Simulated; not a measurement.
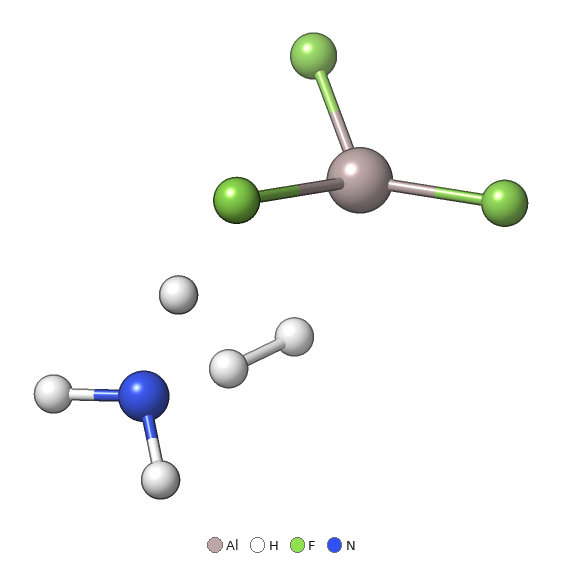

The picture shows the input geometry.

Input:

```yaml
crystal:
  periodic: [false, false, false]
  atoms:
    - {symbol: Al, position_ang: [-1.464390, -0.860306, -0.264953]}
    - {symbol: H, position_ang: [-0.140127, 0.101893, -1.415322]}
    - {symbol: F, position_ang: [-1.345501, -2.487862, -0.523952]}
    - {symbol: F, position_ang: [-2.885543, -0.020618, -0.211197]}
    - {symbol: H, position_ang: [0.566546, 0.214218, 1.087256]}
    - {symbol: F, position_ang: [-0.384224, -0.411950, 1.491305]}
    - {symbol: H, position_ang: [0.548220, 0.439859, -0.794310]}
    - {symbol: N, position_ang: [1.366377, 0.808039, 0.200557]}
    - {symbol: H, position_ang: [2.296265, 0.397469, 0.125329]}
    - {symbol: H, position_ang: [1.442577, 1.819059, 0.305087]}
basis:
  gaussian: {orbitals: def2-SVP}
hamiltonian: {xc: pbe0, dispersion: d4}
saddle:
  f_tol: 0.04
  max_steps: 70
  order_check: false
  mode_guess:
    - [-0.1500, -0.2684, 1.4073]
    - [1.3595, 0.8234, 0.0544]
    - [0.0000, 0.0000, 0.0000]
    - [0.0000, 0.0000, 0.0000]
    - [1.3868, 0.9636, -0.9993]
    - [-1.2990, -0.7308, -0.4979]
    - [-1.3083, -0.6173, -1.3720]
    - [0.0110, -0.1704, 1.4075]
    - [0.0000, 0.0000, 0.0000]
    - [0.0000, 0.0000, 0.0000]
```

Result (its end):

```
mean field -16300.64791351 eV, -599.0377618456 hartree, gradient 1.1e-5 eV, S^2 0.000000; 0 other end points of the search recorded, 0 dependent functions left out
the calculation of the forces begins
reference -16300.64795973 eV, -599.0377635440 hartree; 26, 26 occupied and 73, 73 virtual orbitals, 1007 factors
these checks for a lower state are left out or cut short: stability, starts, cluster_reference, orbital_swaps, neighbouring_geometries, increment
1007 factors; integrals over basis functions are off by at most 8.4e-4 eV
mean field -16300.64814091 eV, -599.0377702021 hartree, gradient 6.6e-7 eV, S^2 0.000000; 0 other end points of the search recorded, 0 dependent functions left out
the calculation of the forces begins
reference -16300.64818713 eV, -599.0377719007 hartree; 26, 26 occupied and 73, 73 virtual orbitals, 1007 factors
these checks for a lower state are left out or cut short: stability, starts, cluster_reference, orbital_swaps, neighbouring_geometries, increment
1007 factors; integrals over basis functions are off by at most 8.4e-4 eV
mean field -16300.64590643 eV, -599.0376880867 hartree, gradient 2.3e-6 eV, S^2 0.000000; 0 other end points of the search recorded, 0 dependent functions left out
the calculation of the forces begins
reference -16300.64595265 eV, -599.0376897854 hartree; 26, 26 occupied and 73, 73 virtual orbitals, 1007 factors
these checks for a lower state are left out or cut short: stability, starts, cluster_reference, orbital_swaps, neighbouring_geometries, increment
1007 factors; integrals over basis functions are off by at most 8.4e-4 eV
mean field -16300.64887604 eV, -599.0377972178 hartree, gradient 1.5e-6 eV, S^2 0.000000; 0 other end points of the search recorded, 0 dependent functions left out
the calculation of the forces begins
reference -16300.64892225 eV, -599.0377989161 hartree; 26, 26 occupied and 73, 73 virtual orbitals, 1007 factors
saddle step  70: F+E_penalty+E_count = -16300.71665608 eV  max|allowed force component| = 7.190e-2 eV/Å  curvature = +0.0123 eV/Å²  mode residual = 1.29e-1 eV/Å²  Δτ_max = 0.0448 Å  (1 rotations, 4 force calls, 66 SCF iters)  cluster: 3 rotations left out, max|force component along them| = 7.124e-8 eV/Å
Error: the saddle search did not converge after 70 steps: max|allowed force component| = 7.19e-2 eV/Å (threshold 4.0e-2). At the last step the curvature along the mode is +0.012 eV/Å² (extrapolated from the last rotation, not read by a force call), not resolved as negative, so the search is still climbing. That curvature's residual is 1.29e-1 eV/Å². Where the curvature misses the negative of `saddle.curvature_tol` by less than that, a larger `saddle.rotation.max_rotations` or a tighter `saddle.rotation.residual_tol` may find a negative one. To go on, start nearer the saddle, give a better `saddle.mode_guess`, or set a larger `saddle.max_steps` (a set value also replaces the default of 250 for a search that goes on from a second negative curvature), or search again from the last step's geometry and mode. From 61 of its steps before the last this search moved with no negative curvature along its mode to follow. A search started from a geometry of this one does not count those moves and, where it converges, warns only of its own. Where this run's directory can be resumed (`checkpoint.write`), a resume goes on for up to `saddle.max_steps` more
F+E_penalty+E_count at the last step = -16300.71665608 eV
to start another search from the last step: its geometry and its mode (saddle.mode_guess, Cartesian):
  atoms:
    - { symbol: Al, position_ang: [-3.23678816, -1.88463917, -0.59223903] }
    - { symbol: H, position_ang: [-2.07608979, -1.05913386, -1.26498932] }
    - { symbol: F, position_ang: [-3.17198798, -3.54732759, -0.62695239] }
    - { symbol: F, position_ang: [-4.72963442, -1.18660315, -0.36474132] }
    - { symbol: H, position_ang: [-1.75397682, -1.29802365, 1.46752381] }
    - { symbol: F, position_ang: [-2.59986118, -1.66560110, 1.32932420] }
    - { symbol: H, position_ang: [4.20165221, 2.66431795, -0.90536557] }
    - { symbol: N, position_ang: [4.14640462, 2.50102040, 0.10001453] }
    - { symbol: H, position_ang: [5.02736246, 2.04544838, 0.33907562] }
    - { symbol: H, position_ang: [4.19311906, 3.43034279, 0.51814947] }
  mode_guess:
    - [0.14333128, 0.08026234, 0.03728892]
    - [0.11521436, 0.06653554, -0.03090596]
    - [0.14808610, 0.07991473, 0.08697031]
    - [0.15660906, 0.08924928, 0.09364636]
    - [0.32053504, 0.24733766, -0.27739060]
    - [0.31349163, 0.17853774, -0.05670252]
    - [-0.30844828, -0.19271360, 0.03850208]
    - [-0.29849325, -0.18542613, 0.04119859]
    - [-0.29490535, -0.18140776, 0.03481133]
    - [-0.29542059, -0.18228981, 0.03258148]
```

The run did not converge.

Cost: the run behind this (10 atoms in its input) lasted 2.8 min of wall time on 4 threads (processor not recorded). The program was a development build.
